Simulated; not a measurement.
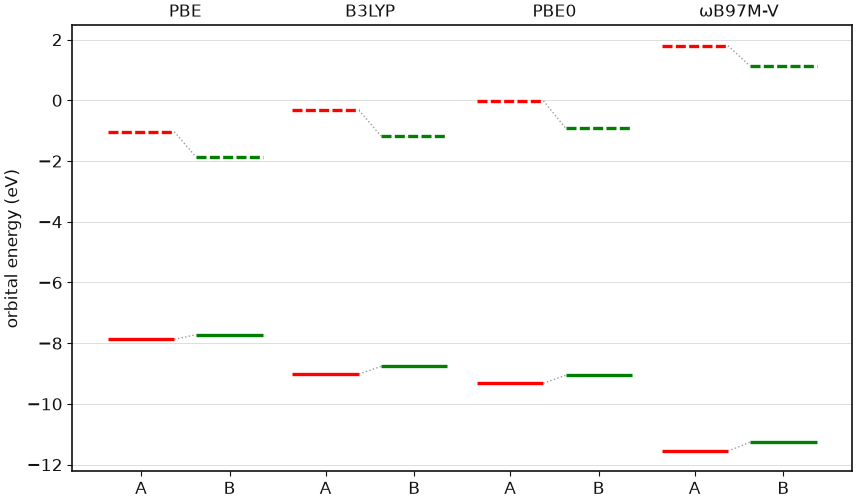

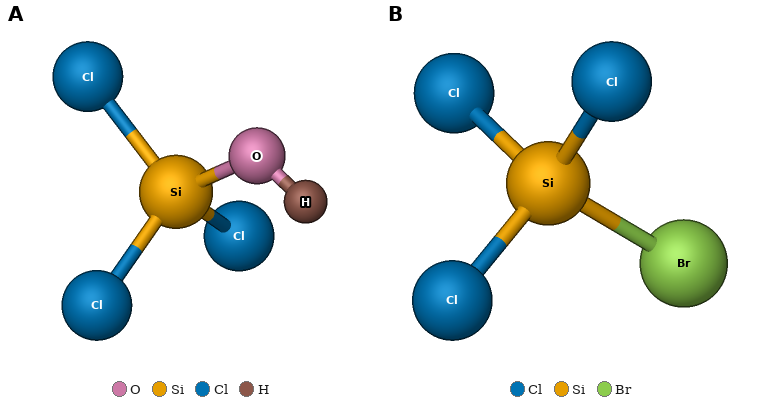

One change: A, SiHOCl₃ (SMILES O[Si](Cl)(Cl)Cl), becomes B, SiBrCl₃ (SMILES Cl[Si](Cl)(Cl)Br). OH on Si is replaced by Br. HOMO (solid) and LUMO (dashed) computed in def2-TZVPP at PBE0-D4/def2-TZVP geometries, both minima by their frequencies, gas phase. Empty levels above zero depend strongly on the basis.

### What does the change do to HOMO and LUMO?

PBE: the HOMO rises by 0.16 eV, the LUMO falls by 0.85 eV, and the separation goes from 6.84 to 5.83 eV. B3LYP: the HOMO rises by 0.26 eV, the LUMO falls by 0.86 eV, and the separation goes from 8.70 to 7.59 eV. PBE0: the HOMO rises by 0.26 eV, the LUMO falls by 0.90 eV, and the separation goes from 9.30 to 8.14 eV. ωB97M-V: the HOMO rises by 0.30 eV, the LUMO falls by 0.67 eV, and the separation goes from 13.35 to 12.39 eV.

### Do the functionals agree on the effect?

They agree on the direction for both levels; the HOMO shift lies between 0.16 and 0.30 eV and the LUMO shift between −0.90 and −0.67 eV, while the separations themselves differ by up to 6.6 eV between functionals.
